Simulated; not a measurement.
## Electronic structure of CH₅FOSn (SMILES O[CH](F)[SnH3]) in real space

Input

```
crystal:
  periodic: [false, false, false]
  atoms:
    - {symbol: O, position_ang: [1.305750, 0.841527, -1.042601]}
    - {symbol: C, position_ang: [0.537774, 0.855683, 0.097416]}
    - {symbol: F, position_ang: [-0.350804, 1.926096, 0.062886]}
    - {symbol: Sn, position_ang: [-0.633559, -0.973933, 0.406644]}
    - {symbol: H, position_ang: [0.766411, 0.581328, -1.796187]}
    - {symbol: H, position_ang: [1.225144, 1.045397, 0.924382]}
    - {symbol: H, position_ang: [-1.201421, -1.409448, -1.148215]}
    - {symbol: H, position_ang: [0.377896, -2.207625, 1.011486]}
    - {symbol: H, position_ang: [-1.938593, -0.705324, 1.467090]}
basis:
  gaussian: {orbitals: def2-TZVPP}
hamiltonian: {xc: pbe0, dispersion: d4}
output: {orbitals: {seedname: orbitals}}
```

Run with:

```sh
dft run in.yaml --threads 4 --pin off --events-out ev --progress --plain --max-ram 10444MiB
```

Geometry: PBE0-D4/def2-TZVP; core potentials replace the inner electrons of Sn.

Method: RKS PBE0-D4/def2-TZVPP.

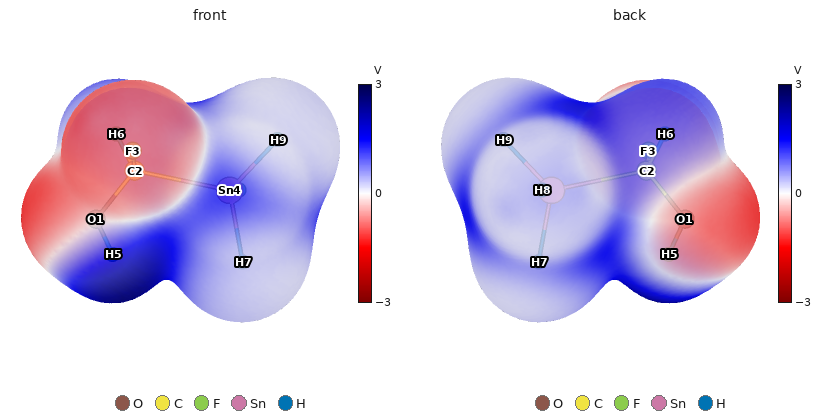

Figure 1. The electrostatic potential painted on the density surface at 0.002 e/bohr³, seen from the front and from behind; red is negative and blue positive.

Describe the electrostatic potential map.

The most negative region (about −1.2 V, or −28 kcal/mol for a unit charge) lies over O1, the most positive (about +2.7 V, or +62 kcal/mol for a unit charge) over H5. O1 is a likely acceptor of a hydrogen bond.

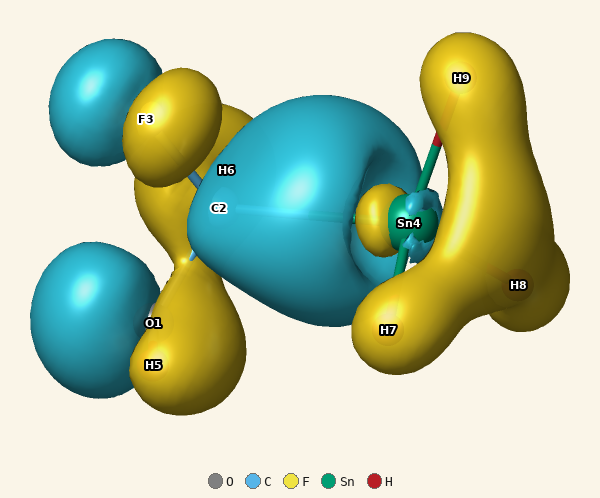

Figure 2. The HOMO at ±0.1 Å⁻³ᐟ² (yellow and cyan are the two phases), seen at a tilt.

Where does this orbital lie, and at what energy?

By Hirshfeld shares it lies mainly on C2 (about 25 %), Sn4 (about 25 %), O1 (about 20 %) and F3 (about 15 %). Its energy is −7.63 eV.

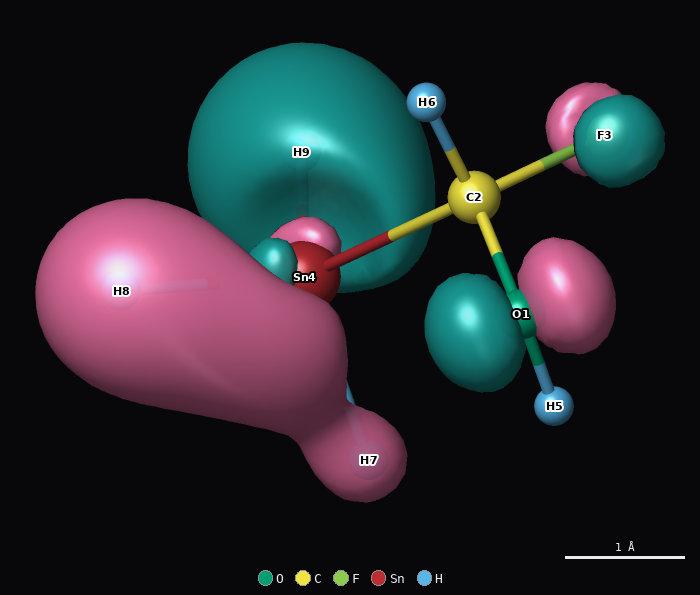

Figure 3. The HOMO−1 at ±0.15 Å⁻³ᐟ² (teal and pink are the two phases), seen at an oblique angle.

What is the character of this orbital?

Its weight (Hirshfeld) is mainly on Sn4 (about 35 %), H9 (about 30 %), H8 (about 15 %) and O1 (about 10 %). Its energy is −9.25 eV.

The PBE0-D4/def2-TZVPP single point behind this (9 atoms in its input) needed 1.9 s of wall time on 4 threads of Arm Neoverse V2. The host was shared with other jobs. The program was a development build.
